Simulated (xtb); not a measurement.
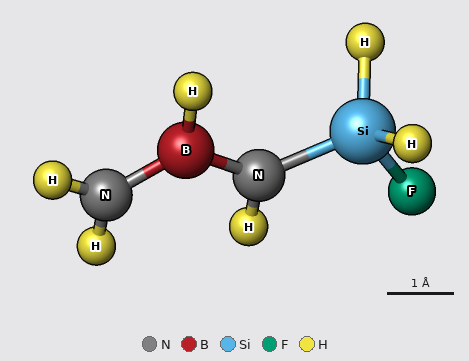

The input geometry (ball-and-stick view, seen at an oblique angle). Bond lengths as drawn: B–H 1.17 Å, B–N 1.39 to 1.42 Å, F–Si 1.61 Å, H–N 1.00 to 1.01 Å, H–Si 1.46 Å and N–Si 1.72 Å.

Frequency calculation of BSiN2H6F (part 1 of 2)

The run: frequency calculation of BSiN2H6F, SMILES NBN[SiH2]F. Method and program: GFN2-xTB (xtb 6.7.1).

The geometry was optimised with GFN2-xTB.

Output
```
* xtb version 6.7.1
   ID    Z sym.   atoms
    1    7 n      1, 3
    2    5 b      2
    3   14 si     4
    4    9 f      5
    5    1 h      6-11

           -------------------------------------------------
          |                Calculation Setup                |
           -------------------------------------------------

          program call               : xtb struc.tmol --input xtb.inp --hess
          coordinate file            : struc.tmol
          omp threads                :                     1

           -------------------------------------------------
          |                 G F N 2 - x T B                 |
           -------------------------------------------------

      * Hamiltonian:
        H0-scaling (s, p, d)           1.850000    2.230000    2.230000
        zeta-weighting                 0.500000
      * Dispersion:
        s8                             2.700000
        a1                             0.520000
        a2                             5.000000
        s9                             5.000000
      * Repulsion:
        kExp                           1.500000    1.000000
        rExp                           1.000000
      * Coulomb:
        alpha                          2.000000
        third order                    shell-resolved
        anisotropic                    true
        a3                             3.000000
        a5                             4.000000
        cn-shift                       1.200000
        cn-exp                         4.000000
        max-rad                        5.000000

          ...................................................
          :                      SETUP                      :
          :.................................................:
          :  # basis functions                  32          :
          :  # atomic orbitals                  31          :
          :  # shells                           17          :
          :  # electrons                        30          :
          :  max. iterations                   250          :
          :  Hamiltonian                  GFN2-xTB          :
          :  restarted?                      false          :
          :  GBSA solvation                  false          :
          :  PC potential                    false          :
          :  electronic temp.          300.0000000     K    :
          :  accuracy                    1.0000000          :
          :  -> integral cutoff          0.2500000E+02      :
          :  -> integral neglect         0.1000000E-07      :
          :  -> SCF convergence          0.1000000E-05 Eh   :
          :  -> wf. convergence          0.1000000E-03 e    :
          :  Broyden damping             0.4000000          :
          :  net charge                          0          :
          :  unpaired electrons                  0          :
          ...................................................

 iter      E             dE          RMSdq      gap      omega  full diag
   1    -16.7963230 -0.167963E+02  0.766E+00    5.60       0.0  T
   2    -16.8922101 -0.958871E-01  0.472E+00    5.34       1.0  T
   3    -16.8956759 -0.346578E-02  0.217E+00    5.88       1.0  T
   4    -16.9038837 -0.820784E-02  0.122E+00    5.72       1.0  T
   5    -16.9047628 -0.879045E-03  0.447E-01    5.64       1.0  T
   6    -16.9064527 -0.168993E-02  0.193E-01    5.71       1.0  T
   7    -16.9064795 -0.267897E-04  0.105E-01    5.67       1.0  T
   8    -16.9064931 -0.136144E-04  0.475E-02    5.69       1.0  T
   9    -16.9065040 -0.109387E-04  0.109E-02    5.67       2.8  T
  10    -16.9065044 -0.316257E-06  0.394E-03    5.67       7.6  T
  11    -16.9065044 -0.681374E-07  0.190E-03    5.67      15.8  T
  12    -16.9065044  0.718181E-09  0.430E-04    5.67      70.0  T
  13    -16.9065044 -0.134772E-08  0.177E-04    5.67     170.8  T

   *** convergence criteria satisfied after 13 iterations ***

         #    Occupation            Energy/Eh            Energy/eV
      -------------------------------------------------------------
         1        2.0000           -0.8303972             -22.5963
       ...           ...                  ...                  ...
         9        2.0000           -0.4929644             -13.4142
        10        2.0000           -0.4737188             -12.8905
        11        2.0000           -0.4358270             -11.8595
        12        2.0000           -0.4351785             -11.8418
        13        2.0000           -0.4179798             -11.3738
        14        2.0000           -0.4172569             -11.3541
        15        2.0000           -0.3783364             -10.2951 (HOMO)
        16                         -0.1698969              -4.6231 (LUMO)
        17                         -0.1620736              -4.4102
        18                         -0.1591412              -4.3305
        19                         -0.0839070              -2.2832
        20                         -0.0090527              -0.2463
       ...                                ...                  ...
        31                          0.8930239              24.3004
      -------------------------------------------------------------
                  HL-Gap            0.2084395 Eh            5.6719 eV
             Fermi-level           -0.2741166 Eh           -7.4591 eV

 SCC (total)                   0 d,  0 h,  0 min,  0.007 sec
 SCC setup                      ...        0 min,  0.000 sec (  1.307%)
 Dispersion                     ...        0 min,  0.000 sec (  0.805%)
 classical contributions        ...        0 min,  0.000 sec (  0.250%)
 integral evaluation            ...        0 min,  0.001 sec ( 15.049%)
 iterations                     ...        0 min,  0.004 sec ( 54.250%)
 molecular gradient             ...        0 min,  0.002 sec ( 27.082%)
 printout                       ...        0 min,  0.000 sec (  1.107%)

         :::::::::::::::::::::::::::::::::::::::::::::::::::::
         ::                     SUMMARY                     ::
         :::::::::::::::::::::::::::::::::::::::::::::::::::::
         :: total energy             -16.750631903604 Eh    ::
         :: gradient norm              0.000098807303 Eh/a0 ::
         :: HOMO-LUMO gap              5.671928022183 eV    ::
         ::.................................................::
         :: SCC energy               -16.906503026364 Eh    ::
         :: -> isotropic ES            0.069215091957 Eh    ::
         :: -> anisotropic ES          0.005447261902 Eh    ::
         :: -> anisotropic XC          0.000931486921 Eh    ::
         :: -> dispersion             -0.005686156005 Eh    ::
         :: repulsion energy           0.155871122761 Eh    ::
         :: add. restraining           0.000000000000 Eh    ::
         :: total charge               0.000000000000 e     ::
         :::::::::::::::::::::::::::::::::::::::::::::::::::::

           -------------------------------------------------
          |                Numerical Hessian                |
           -------------------------------------------------
step length          :   0.02000
SCC accuracy         :   0.30000
Hessian scale factor :   1.00000
frozen atoms in %    :   0.00000    0
RMS gradient         :   0.00010
estimated CPU  time      0.01 min

writing file <hessian>.

 projected vibrational frequencies (cm⁻¹)
eigval :       -0.00    -0.00    -0.00     0.00     0.00     0.00
eigval :       72.88   110.21   137.87   269.64   375.12   488.67
eigval :      497.42   531.76   553.77   607.33   730.95   763.36
eigval :      795.86   808.43   815.69   929.71  1041.20  1174.76
eigval :     1208.54  1403.07  1543.74  2279.97  2313.87  2634.70
eigval :     3430.48  3495.17  3548.90
           -------------------------------------------------
          |                Property Printout                |
           -------------------------------------------------

    * Orbital Energies and Occupations

         #    Occupation            Energy/Eh            Energy/eV
      -------------------------------------------------------------
         1        2.0000           -0.8303979             -22.5963
       ...           ...                  ...                  ...
         3        2.0000           -0.5945142             -16.1776
         4        2.0000           -0.5647881             -15.3687
         5        2.0000           -0.5202648             -14.1571
         6        2.0000           -0.5146957             -14.0056
         7        2.0000           -0.4991191             -13.5817
         8        2.0000           -0.4955690             -13.4851
         9        2.0000           -0.4929648             -13.4143
        10        2.0000           -0.4737191             -12.8906
        11        2.0000           -0.4358274             -11.8595
        12        2.0000           -0.4351788             -11.8418
        13        2.0000           -0.4179805             -11.3738
        14        2.0000           -0.4172569             -11.3541
        15        2.0000           -0.3783359             -10.2950 (HOMO)
        16                         -0.1698980              -4.6232 (LUMO)
        17                         -0.1620753              -4.4103
        18                         -0.1591421              -4.3305
        19                         -0.0839082              -2.2833
        20                         -0.0090536              -0.2464
        21                          0.0230942               0.6284
        22                          0.0594409               1.6175
        23                          0.1329869               3.6188
        24                          0.1874696               5.1013
        25                          0.3395188               9.2388
        26                          0.4116277              11.2010
       ...                                ...                  ...
        31                          0.8930230              24.3004
      -------------------------------------------------------------
                  HL-Gap            0.2084378 Eh            5.6719 eV
             Fermi-level           -0.2741170 Eh           -7.4591 eV

     #   Z          covCN         q      C6AA      α(0)
     1   7 n        2.562    -0.347    28.966     7.993
     2   5 b        2.648     0.272    17.604     7.073
     3   7 n        2.521    -0.372    29.653     8.087
     4  14 si       3.396     0.556   105.759    20.269
     5   9 f        0.705    -0.301    12.339     4.148
     6   1 h        0.860     0.152     1.386     1.844
     7   1 h        0.861     0.154     1.372     1.835
     8   1 h        0.939    -0.130     6.746     4.061
     9   1 h        0.861     0.161     1.330     1.807
    10   1 h        0.920    -0.072     4.689     3.386
    11   1 h        0.920    -0.073     4.691     3.387

 Mol. C6AA /au·bohr⁶  :       1506.158426
 Mol. C8AA /au·bohr⁸  :      45165.016840
 Mol. α(0) /au        :         63.888835

Wiberg/Mayer (AO) data.
largest (>0.10) Wiberg bond orders for each atom

 ---------------------------------------------------------------------------
     #   Z sym  total        # sym  WBO       # sym  WBO       # sym  WBO
```

Run time: the xtb run behind this (11 atoms in its input) took 0.41 s (wall time) on one thread of Intel Xeon at 2.7 GHz. The command was `xtb struc.tmol --input xtb.inp --hess > out.txt`. The host was shared with other jobs, which can slow a run.
